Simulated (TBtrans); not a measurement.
# Eigenchannels: C chain with one O atom in line

The transmission of a C chain with one O atom in line is taken apart here into eigenchannels, independent ways through the junction (PBE in SIESTA and TBtrans, DZP basis). They are numbered by size at each energy, so that one number can stand for different waves at different energies. Both spins are treated alike.

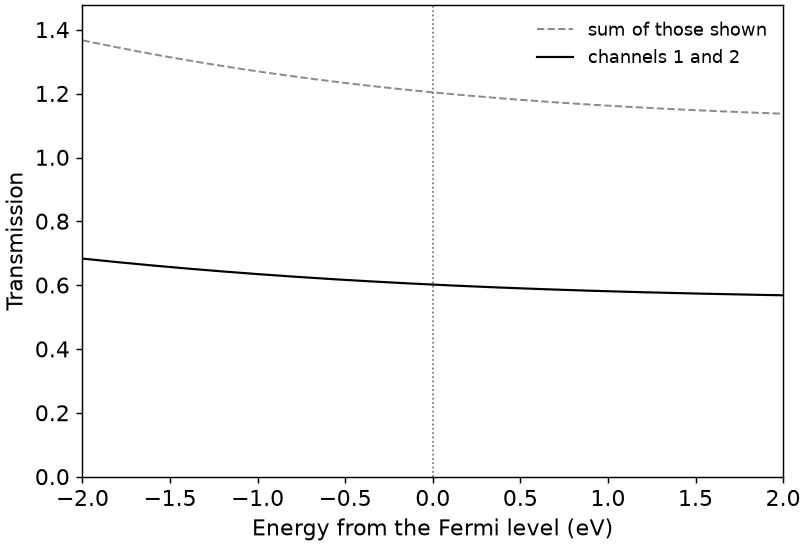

At the Fermi level channel 1, channel 2 and channel 3 pass 0.60, 0.60 and 0.00 of an electron wave for each spin. The leads are straight, evenly spaced chains, which a free chain of such atoms needn't be.

Unless a measurement is named, the values are calculated.

Measured cost: 14 s on 1 thread of Intel Xeon at 2.70GHz, shared host (TBtrans, transmission, PBE, C16O, 17 atoms, k-mesh 1×1×2, basis DZP, transverse mesh 1×1). The earlier runs whose files it reads are not counted.
